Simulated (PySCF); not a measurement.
# C₃H₄BrFSi (SMILES FCC#C[SiH2]Br): what the fields show

```json
{"atom": "F", "x (Å)": "-2.9603", "y (Å)": "-0.7198", "z (Å)": "-0.1150"}
{"atom": "C", "x (Å)": "-2.1818", "y (Å)": "0.3854", "z (Å)": "-0.3755"}
{"atom": "C", "x (Å)": "-0.7810", "y (Å)": "0.1071", "z (Å)": "-0.1325"}
{"atom": "C", "x (Å)": "0.3700", "y (Å)": "-0.1756", "z (Å)": "0.0831"}
{"atom": "Si", "x (Å)": "2.1541", "y (Å)": "-0.5200", "z (Å)": "0.3878"}
{"atom": "Br", "x (Å)": "3.2183", "y (Å)": "1.3775", "z (Å)": "-0.0948"}
{"atom": "H", "x (Å)": "-2.3449", "y (Å)": "0.6529", "z (Å)": "-1.4273"}
{"atom": "H", "x (Å)": "-2.5358", "y (Å)": "1.1900", "z (Å)": "0.2816"}
{"atom": "H", "x (Å)": "2.4054", "y (Å)": "-0.7768", "z (Å)": "1.7967"}
{"atom": "H", "x (Å)": "2.6651", "y (Å)": "-1.5160", "z (Å)": "-0.5401"}
```

Geometry: GFN2-xTB.

Level of theory: B3LYP/def2-SVPD, SCF density, gas phase (PySCF 2.14.0).

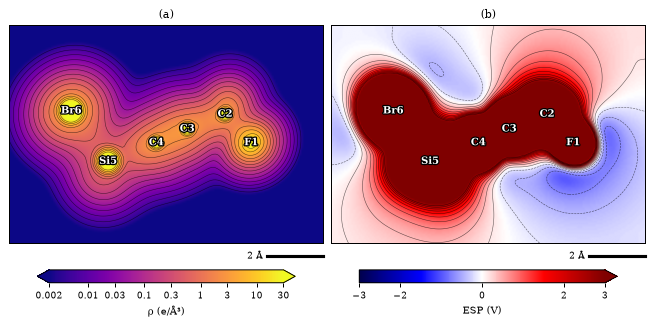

Figure 1. (a) electron density; (b) molecular electrostatic potential on the plane of atoms C4, Si5 and Br6.

> Interpret the plot.

The section cuts through F, C, Si and Br sites.
C–C (1.20 Å): ρ at the midpoint is about 2.7 e/Å³.
C–F (1.38 Å): the density is about 2.1 e/Å³ at the midpoint, with its minimum of 1.6 e/Å³ about 0.5 Å from C.
C–Si (1.84 Å): the density is about 0.95 e/Å³ at the midpoint.
Si–Br (2.23 Å): ρ at the midpoint is about 0.76 e/Å³.
In this plane, outside the dense part of the molecule, the potential is most negative (−1.0 V) near F1.

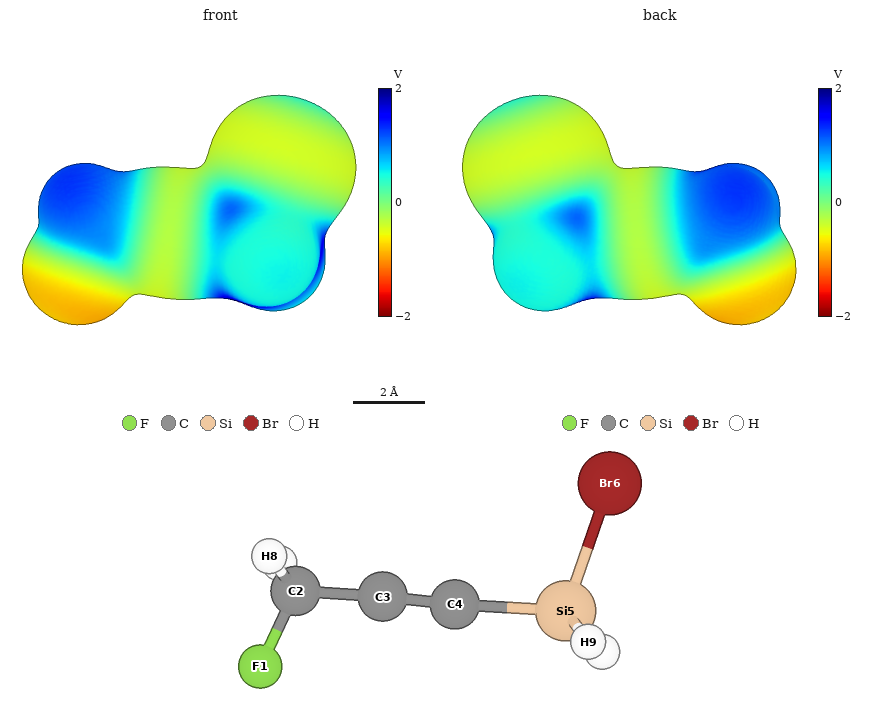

Figure 2. The electrostatic potential painted on the density surface at 0.002 e/bohr³, seen from the front and from behind; red is negative and blue positive. The bare structure is drawn below in the same view.

> Which sites attract a positive test charge, and which a negative one?

A positive charge is drawn to the negative regions and a negative charge to the positive ones. The most negative region (about −0.9 V, or −21 kcal/mol for a unit charge) lies over F1, the most positive (about +1.8 V, or +42 kcal/mol for a unit charge) over Si5. Br6 shows a σ-hole: about +0.4 V, or +9 kcal/mol for a unit charge at the tip opposite its bond, against about −0.4 V, or −9 kcal/mol for a unit charge on its flanks.

> What dipole moment does the calculation give?

Its dipole moment is 0.41 D.

Run time: the TDDFT B3LYP/def2-SVPD run behind this (10 atoms in its input) took 54 s (wall time) on one thread of Arm Neoverse N1, with a peak memory of 0.7 GiB. The host was shared with other jobs.
